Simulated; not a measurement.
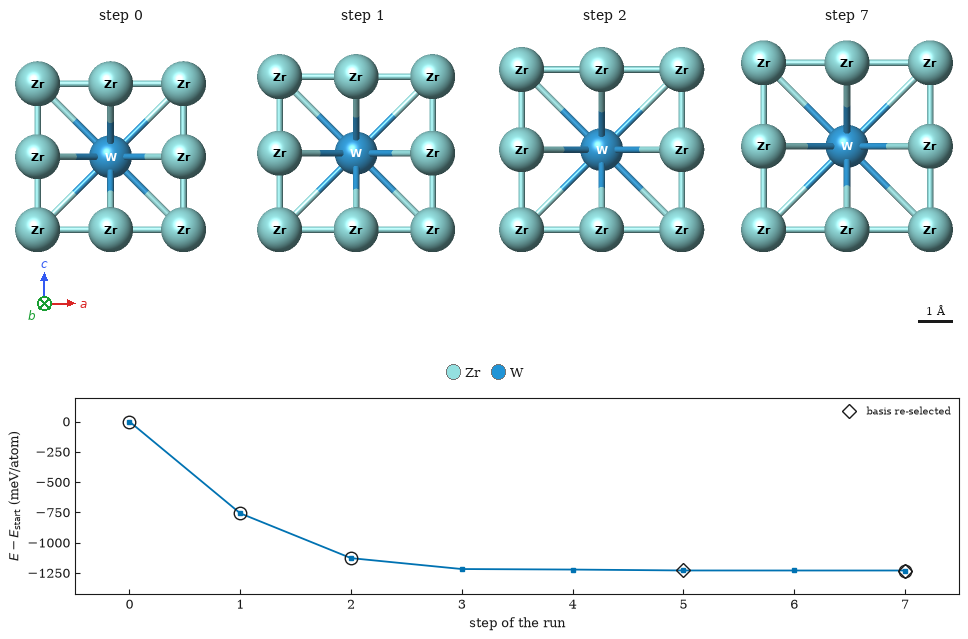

Frames of a relaxation of solid Zr4W (a generated structure, set up in Pm-3m) (coarse preliminary run), marked on the history of the run. Style: ball-and-stick. Shown: the cell of the calculation, along the b axis.

The calculation used an electronic-structure code, DFT PBE, scalar-relativistic, plane waves, PAW. (plane-wave cutoff 420 eV; k-point mesh 4 × 4 × 4; occupations gaussian; smearing width 0.1 eV; no spin polarisation; cell and atoms relaxed; force threshold 0.04 eV/Å; at most 70 steps)

Describe the path.

The energy falls by 1229 meV per atom in 5 accepted moves (7 points after the start). All forces vanish by symmetry, so only the cell relaxes. Pressure: 67.64 GPa at the start and 0.05 GPa at the end. The SCF was repeated twice at an unchanged geometry on a basis and grid sized afresh for the cell, which shifted the energy by 7.5 meV per atom at most. The atoms keep their places relative to the cell (all moves are under 0.005 Å). The volume changes by +49.3 %, with a = b = c 4.372 → 4.997 Å (+14.3 %). Among the contacts that change: Zr–Zr 3.091 → 3.533 Å, W–Zr 3.091 → 3.533 Å, Zr–Zr 2.186 → 2.499 Å. The space group stays Pm-3m (No. 221). Cost: 13 s on 1 thread of Intel(R) Xeon(R) 6975P-C (Granite Rapids) (shared host), peak memory 0.43 GiB. Energy changes below include the shifts from bases selected anew. From step 0 to 1: volume +15.3 %, energy −757 meV per atom. From step 1 to 2: volume +14.6 %, energy −370 meV per atom. From step 2 to 7: volume +13.0 %, energy −102 meV per atom.

| step | E − E(0), meV/atom | pressure, GPa | volume, Å³/atom | note |
| --- | --- | --- | --- | --- |
| 0 | 0.00 | 67.64 | 16.712 |  |
| 1 | -757.30 | 31.71 | 19.277 |  |
| 2 | -1127.32 | 11.92 | 22.092 |  |
| 3 | -1217.31 | 2.34 | 24.215 |  |
| 4 | -1221.64 | 0.23 | 24.797 |  |
| 5 | -1229.11 | 0.56 | 24.797 | same geometry, new basis |
| 6 | -1229.38 | 0.05 | 24.956 |  |
| 7 | -1229.41 | 0.05 | 24.956 | same geometry, new basis |
